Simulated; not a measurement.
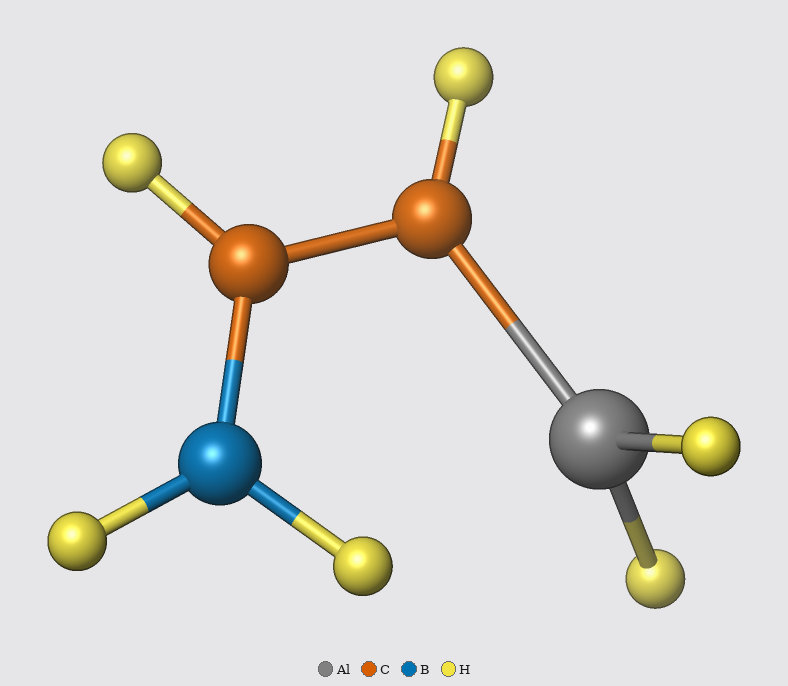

A ball-and-stick model of a molecule.

The geometry was computed by an optimisation with PBE0-D4/def2-TZVP. No frequency run is at hand to confirm it as a minimum.

Give the formula.

C2H6AlB, 10 atoms: 2 carbon, 6 hydrogen, 1 aluminium and 1 boron.

How many bonds of each kind are drawn?

2 Al–H, 2 C–H, 2 B–H, 1 C–Al, 1 C–B, 1 C–C. Sticks follow a distance rule.

The PBE0-D4/def2-TZVP run behind this (10 atoms in its input) took 12 s of wall time on 2 threads of AMD EPYC 9R45. The host was shared, so the time is rough. The program was a development build.
